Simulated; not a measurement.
# Scatterers in a linear Ag chain, part 4 of 5

Which defect blocks the current most, and in which spin?

DFT PBEsol, plane waves, PAW; relaxation of a chain's period (the session's first sound run).

So far, conductance of the junction (G₀): step 5 (transmission between the leads, 12 atoms, spin none, defect …) 0.374.

## 7. Relaxation of the scattering region, 14 atoms, spin collinear, defect OO set into the chain

This step: DFT PBEsol, plane waves, PAW; relaxation of a junction in a chain, ends held.

System of this step: linear Ag chain, OO set into the chain. The cell holds 14 atoms: 12 Ag and 2 O. Cell: a = 7.500 Å, b = 7.500 Å, c = 33.762 Å, α = 90.0°, β = 90.0°, γ = 90.0°. Regions: held atoms, 7 atoms (7 Ag); free atoms, 7 atoms (5 Ag and 2 O). Vacuum lies along a and b. The structure's axis is c.

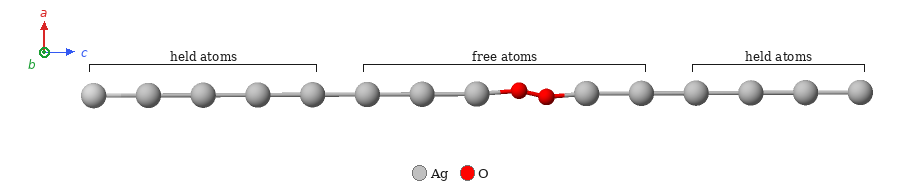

The cell of this step (silver light grey, oxygen red). Some periodic images of atoms are drawn too.

7 atoms at the defect are free to relax, while 7 stay where the perfect chain has them, so that the ends still repeat as a lead.

File input.yaml:

```yaml
crystal:
  lattice:
    - [7.5, 0.0, 0.0]
    - [0.0, 7.5, 0.0]
    - [0.0, 0.0, 33.7617076455]
  atoms:
    - { symbol: Ag, position: [0.5, 0.5, 0.0] }
    - { symbol: Ag, position: [0.5, 0.5, 0.076886187] }
    - { symbol: Ag, position: [0.5, 0.5, 0.153772374] }
    - { symbol: Ag, position: [0.5, 0.5, 0.230658561] }
    - { symbol: Ag, position: [0.5, 0.5, 0.307544748] }
    - { symbol: Ag, position: [0.5, 0.5, 0.384430935] }
    - { symbol: Ag, position: [0.5, 0.5, 0.461317123] }
    - { symbol: Ag, position: [0.5, 0.5, 0.615569065] }
    - { symbol: Ag, position: [0.5, 0.5, 0.692455252] }
    - { symbol: Ag, position: [0.5, 0.5, 0.769341439] }
    - { symbol: Ag, position: [0.5, 0.5, 0.846227626] }
    - { symbol: Ag, position: [0.5, 0.5, 0.923113813] }
    - { symbol: O, position: [0.52, 0.5, 0.520689119], spin: 0.3 }
    - { symbol: O, position: [0.48, 0.5, 0.559194281], spin: 0.3 }
magnetization:
  spin_polarized: true
kpoints:
  mp_grid: { grid: [1, 1, 2] }
scf:
  occupations: { method: fermi_dirac, width: 0.05 }
hamiltonian:
  xc: pbesol
relax:
  constraints: [{ sites: [0, 1, 2, 3, 9, 10, 11] }]
  f_tol: 0.03
  max_steps: 40
```

Started as:

```console
dft run input.yaml --threads 4 --pin off --max-ram 8192MiB --backend cpu --events-out ev --progress --plain --runs-dir out
```

Numbers of over 12 decimals in the logs are rounded to 6 here.

Log:

```text
[...]
Crystal: 14 atoms, lattice volume = 1899.096 Å³
Basis set: ecut = 420 eV, 37177 PW (Γ), exchange–correlation on 108×108×480 points (8 copies of the dense FFT grid, shifted against one another)
Bands: 145, of which v1, the nominal top of the filled ones, is band 120 counted from 1 (119 counted from 0)
Symmetry: 2 space group operations
[...]
k-points: 2
[...]
Starting moments: Σ|m| = 0.6 μB on 2 of 14 sites
[...]
SCF iter   1: F=—  HF=-91364.688061 eV  |F-HF|=—  |Δ(HF+E_count)|=         —  Δρ=1.56e-2 (↑1.16e-2 ↓1.56e-2)  dr2=2.19e1  dr2_m=1.42e-1  M=0.003 μB ∫|m|=0.091 μB  β_m=0.30  ethr=3.10e-3  ⟨swp⟩=7.8  Hψ=2511  notcnv=0  defer=8
[...]
SCF iter  21: F=-91361.807009 eV  HF=-91361.807019 eV  |F-HF|=9.71e-6  |Δ(HF+E_count)|=   1.86e-7  Δρ=6.40e-6 (↑3.50e-6 ↓6.40e-6)  dr2=1.08e-5  dr2_m=3.01e-7  M=1.525 μB ∫|m|=1.668 μB  ethr=9.37e-9  ⟨swp⟩=3.0  Hψ=1360  notcnv=0
SCF 1 converged in 21 iterations: F = -91361.807009 eV  dr2 = 1.08e-5
[...]
relax step   1: F+E_penalty+E_count = -91361.80700918 eV  Δ(F+E_penalty+E_count) = +0.000e0 eV  max|allowed force component| = 3.735e0 eV/Å  Δτ_max = 0.0000 Å  (21 SCF iters, dr2 threshold 2.25e-5 eV, accepted)
[...]
Starting moments: Σ|m| = 0.6 μB on 2 of 14 sites; this step starts from the density that it was given
[...]
SCF iter   1: F=—  HF=-91362.078477 eV  |F-HF|=—  |Δ(HF+E_count)|=         —  Δρ=2.58e-3 (↑2.58e-3 ↓2.12e-3)  dr2=1.25e-1  dr2_m=3.13e-2  M=1.582 μB ∫|m|=1.739 μB  β_m=0.30  ethr=6.18e-5  ⟨swp⟩=1.0  Hψ=1842  notcnv=0  defer=56
[...]
spin=Collinear: LDOS preconditioning applied to the charge; magnetization (m = ρ↑ − ρ↓) channel mixes plain (no charge-response kernel on spin).
SCF iter   2: F=—  HF=-91362.075751 eV  |F-HF|=—  |Δ(HF+E_count)|=   2.73e-3  Δρ=1.79e-3 (↑1.79e-3 ↓1.48e-3)  dr2=6.68e-2  dr2_m=1.61e-2  M=1.574 μB ∫|m|=1.734 μB  β_m=0.58  ethr=5.20e-5  ⟨swp⟩=1.5  Hψ=532  notcnv=0  defer=56
[...]
SCF iter  11: F=-91362.079251 eV  HF=-91362.079252 eV  |F-HF|=7.96e-7  |Δ(HF+E_count)|=   1.65e-5  Δρ=1.26e-5 (↑1.26e-5 ↓1.00e-5)  dr2=9.42e-6  dr2_m=4.08e-7  M=1.508 μB ∫|m|=1.680 μB  ethr=3.23e-8  ⟨swp⟩=2.0  Hψ=1529  notcnv=0
SCF 2 converged in 11 iterations: F = -91362.079251 eV  dr2 = 9.42e-6
relax step   2: F+E_penalty+E_count = -91362.07925145 eV  Δ(F+E_penalty+E_count) = -2.722e-1 eV  max|allowed force component| = 2.804e0 eV/Å  Δτ_max = 0.0863 Å  (11 SCF iters, dr2 threshold 1.00e-4 eV, accepted)
SCF iter   1: F=—  HF=-91362.480465 eV  |F-HF|=—  |Δ(HF+E_count)|=         —  Δρ=5.53e-3 (↑5.53e-3 ↓4.14e-3)  dr2=2.89e-1  dr2_m=1.52e-1  M=1.448 μB ∫|m|=1.699 μB  β_m=0.30  ethr=1.64e-3  ⟨swp⟩=5.0  Hψ=1426  notcnv=0  defer=28
[...]
SCF iter  10: F=-91362.558153 eV  HF=-91362.558151 eV  |F-HF|=1.33e-6  |Δ(HF+E_count)|=   1.16e-5  Δρ=1.43e-5 (↑1.43e-5 ↓1.25e-5)  dr2=5.70e-6  dr2_m=1.69e-6  M=1.407 μB ∫|m|=1.665 μB  ethr=1.66e-8  ⟨swp⟩=2.0  Hψ=1411  notcnv=0
SCF 3 converged in 10 iterations: F = -91362.558153 eV  dr2 = 5.70e-6
relax step   3: F+E_penalty+E_count = -91362.55815272 eV  Δ(F+E_penalty+E_count) = -4.789e-1 eV  max|allowed force component| = 7.650e-1 eV/Å  Δτ_max = 0.1948 Å  (10 SCF iters, dr2 threshold 1.00e-4 eV, accepted)
[...]
relax step   4: F+E_penalty+E_count = -91362.72169938 eV  Δ(F+E_penalty+E_count) = -1.635e-1 eV  max|allowed force component| = 6.642e-1 eV/Å  Δτ_max = 0.2000 Å  (9 SCF iters, dr2 threshold 4.36e-5 eV, accepted)
[...]
relax step   5: F+E_penalty+E_count = -91362.78911132 eV  Δ(F+E_penalty+E_count) = -6.741e-2 eV  max|allowed force component| = 2.467e-1 eV/Å  Δτ_max = 0.2000 Å  (9 SCF iters, dr2 threshold 3.28e-5 eV, accepted)
[...]
relax step   6: F+E_penalty+E_count = -91362.81252798 eV  Δ(F+E_penalty+E_count) = -2.342e-2 eV  max|allowed force component| = 7.399e-2 eV/Å  Δτ_max = 0.2000 Å  (9 SCF iters, dr2 threshold 8.39e-6 eV, accepted)
[...]
relax step   7: F+E_penalty+E_count = -91362.81513177 eV  Δ(F+E_penalty+E_count) = -2.604e-3 eV  max|allowed force component| = 1.166e-2 eV/Å  Δτ_max = 0.0589 Å  (13 SCF iters, accepted)
[...]
relax step   8: F+E_penalty+E_count = -91362.81554791 eV  Δ(F+E_penalty+E_count) = -4.161e-4 eV  max|allowed force component| = 9.605e-2 eV/Å  Δτ_max = 0.0736 Å  (13 SCF iters, accepted)
SCF iter   1: F=—  HF=-91362.816881 eV  |F-HF|=—  |Δ(HF+E_count)|=         —  Δρ=6.50e-4 (↑5.45e-4 ↓6.50e-4)  dr2=4.88e-3  dr2_m=1.89e-3  M=1.347 μB ∫|m|=1.641 μB  β_m=0.30  ethr=7.93e-6  ⟨swp⟩=3.0  Hψ=1351  notcnv=0  defer=60
[...]
SCF iter  12: F=-91362.816148 eV  HF=-91362.816148 eV  |F-HF|=6.30e-9  |Δ(HF+E_count)|=   7.44e-9  Δρ=2.98e-7 (↑2.98e-7 ↓2.49e-7)  dr2=7.77e-9  dr2_m=6.32e-10  M=1.350 μB ∫|m|=1.644 μB  ethr=1.90e-12  ⟨swp⟩=1.0  Hψ=1469  notcnv=0
SCF 9 converged in 12 iterations: F = -91362.816148 eV  dr2 = 7.77e-9
relax step   9: F+E_penalty+E_count = -91362.81614822 eV  Δ(F+E_penalty+E_count) = -6.003e-4 eV  max|allowed force component| = 9.271e-3 eV/Å  Δτ_max = 0.0252 Å  (12 SCF iters, accepted)
SCF converged after 12 iterations
Magnetization: 1.3498 μB (120.6749 up, 119.3251 down)
Absolute magnetization: 1.6491 μB (∫|ρ↑−ρ↓|, with the PAW one-centre terms)
[...]
Per-site moments (μB) at R_I (Å): [(0.00169127, 1.070771), (0.00195722, 1.070771), (-0.000167089, 1.070771), (0.00421766, 1.070771), (-0.00134249, 1.104343), (0.010343, 1.085678), (0.026274, 0.919202), (0.025939, 0.921404), (0.011108, 1.087268), (-0.00111234, 1.070771), (0.00415664, 1.070771), (0.000183307, 1.070771), (0.363002, 0.530458), (0.363442, 0.530458)]
Free energy (F): -91362.816148 eV
[...]
Internal energy: -91362.758130 eV  (E = F + TS)
E sigma→0 (E₀):  -91362.787139 eV
Entropy (-TS):   -0.058018 eV (-4.144 meV/atom)
Fermi energy:    -2.733885 eV
[...]
--- Forces (eV/Å), atoms counted from 1 ---
  atom   1  Ag    -0.00191620     0.00000000    -0.02392681
  atom   2  Ag    -0.00166705     0.00000000     0.02180734
  atom   3  Ag     0.02641702     0.00000000    -0.01224770
  atom   4  Ag    -0.02736308     0.00000000     0.38187754
  atom   5  Ag     0.00286977     0.00000000     0.00047444
  atom   6  Ag    -0.00110739     0.00000000    -0.00059918
  atom   7  Ag     0.00113536     0.00000000    -0.00352927
  atom   8  Ag    -0.00065854     0.00000000     0.00398286
  atom   9  Ag    -0.00226400     0.00000000     0.00150479
  atom  10  Ag    -0.03079890     0.00000000    -0.35078608
  atom  11  Ag     0.03173720     0.00000000    -0.05657031
  atom  12  Ag    -0.00209651     0.00000000     0.02890457
  atom  13  O      0.00427551     0.00000000    -0.00017112
  atom  14  O      0.00149361     0.00000000     0.00927131
  max |Σ_I F_I| component: 5.68e-5 eV/Å
--- Relaxed structure (9 steps of the walk, 9 accepted, 0 SCFs on fresh bases) ---
  F+E_penalty+E_count = -91362.81614822 eV   max|allowed force component| = 9.271e-3 eV/Å
  atoms:
    - { symbol: Ag, position: [0.5, 0.5, 0.0] }
    - { symbol: Ag, position: [0.5, 0.5, 0.076886187] }
    - { symbol: Ag, position: [0.5, 0.5, 0.153772374] }
    - { symbol: Ag, position: [0.5, 0.5, 0.230658561] }
    - { symbol: Ag, position: [0.544279, 0.5, 0.309345] }
    - { symbol: Ag, position: [0.434503, 0.5, 0.384799] }
    - { symbol: Ag, position: [0.519617, 0.5, 0.460427] }
    - { symbol: Ag, position: [0.510327, 0.5, 0.616411] }
    - { symbol: Ag, position: [0.592906, 0.5, 0.692295] }
    - { symbol: Ag, position: [0.5, 0.5, 0.769341439] }
    - { symbol: Ag, position: [0.5, 0.5, 0.846227626] }
    - { symbol: Ag, position: [0.5, 0.5, 0.923113813] }
    - { symbol: O, position: [0.576232, 0.5, 0.525221] }
    - { symbol: O, position: [0.452209, 0.5, 0.551522] }
```

Wall time 2.1 min (4 threads of Intel Xeon 6975P-C (Granite Rapids), shared host); peak memory 4.2 GiB.

Relaxation path:

```csv
step,energy less that of the first step (eV),largest force component (eV/Å)
1,0.0000,3.7351
2,-0.2722,2.8040
3,-0.7511,0.7650
4,-0.9147,0.6642
5,-0.9821,0.2467
6,-1.0055,0.0740
7,-1.0081,0.0117
8,-1.0085,0.0960
9,-1.0091,0.0093
```

Forces are held to the 2 operations that the run works with; a distortion that breaks them can't arise in this run.

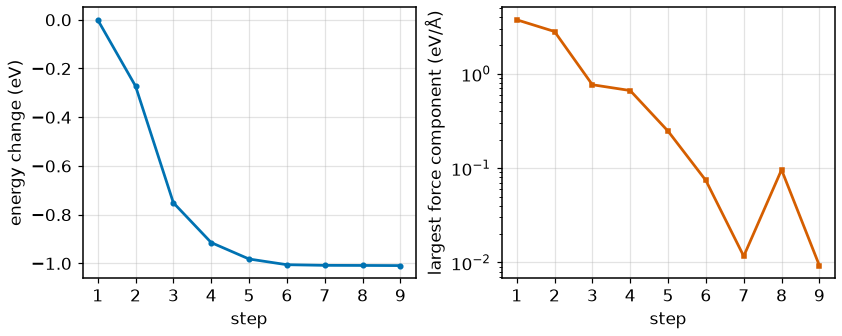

Energy and largest force along the relaxation.

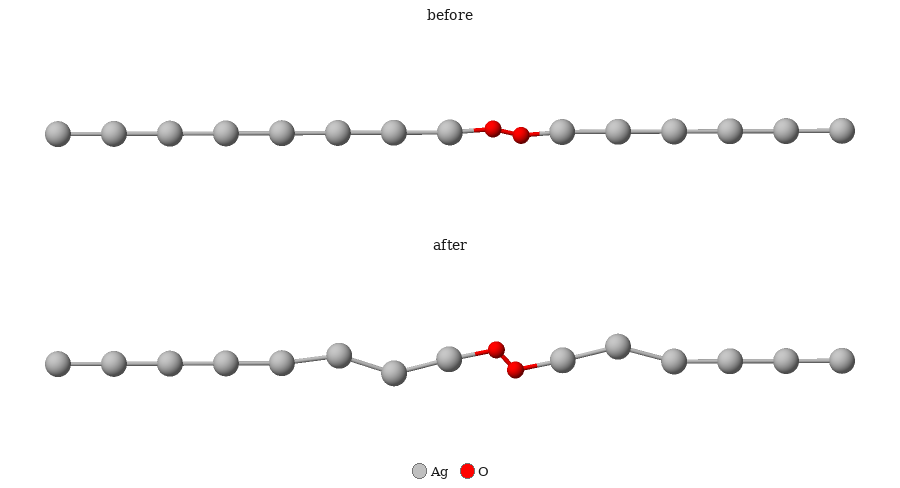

Before and after, at one scale.

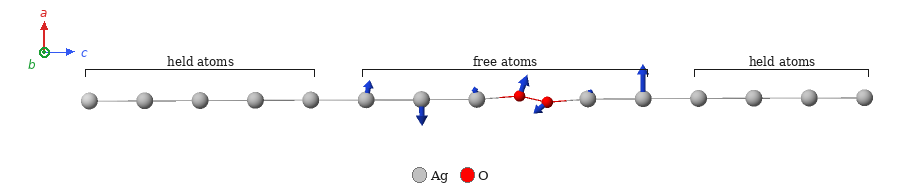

Displacements in the relaxation, exaggerated; the longest in the cell stands for 0.70 Å. Some periodic images of atoms are drawn too.

The atoms that moved most (Å):

```csv
atom,dx,dy,dz,length
Ag9,0.697,0.000,-0.005,0.697
Ag6,-0.491,0.000,0.012,0.491
O13,0.422,0.000,0.153,0.449
Ag5,0.332,0.000,0.061,0.338
O14,-0.208,0.000,-0.259,0.332
Ag7,0.147,0.000,-0.030,0.150
Ag8,0.077,0.000,0.028,0.082
```

This step gave:

```yaml
energy_at_zero_smearing: -91362.7871 eV
total_moment: 1.350 μB
absolute_moment: 1.649 μB
```

Site moment by atom:

```csv
atom,site moment (μB)
Ag1,0.002
Ag2,0.002
Ag3,0.000
Ag4,0.004
Ag5,-0.001
Ag6,0.010
Ag7,0.026
Ag8,0.026
Ag9,0.011
Ag10,-0.001
Ag11,0.004
Ag12,0.000
O13,0.363
O14,0.363
```

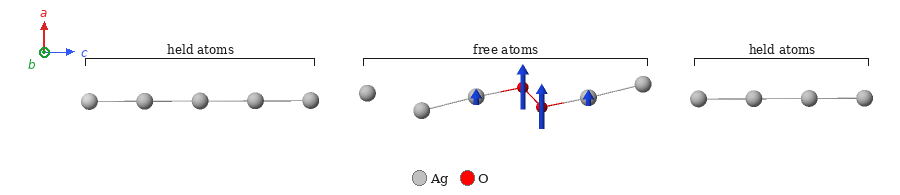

Site moment as arrows, the longest 0.363 μB. Up and down stand for the sign. Arrows give size and sign along the axis of quantisation, drawn up and down the page. Each arrow also spans its atom, so small moments look longer than they are. Some periodic images of atoms are drawn too.

The largest force component on a free atom ends at 0.009 eV/Å, under the limit of 0.03. The first O ends nearest to O at 1.29 Å and Ag at 2.23 Å; its sphere holds +0.36 μB. 2 atoms of the wire itself, hydrogen apart, moved by over 0.45 Å, up to 0.70 Å.

(Continued in part 5 of 5.)

[Logs are printed without paths, hosts, clocks, repeated set-up lines and the standing remarks that a program may print on its own settings, such as how far it seeks lower states.]

[Hosts, paths, dates, database ids (printed as entryN), source tags and the programs' standing remarks are cut or masked in the printed files.]
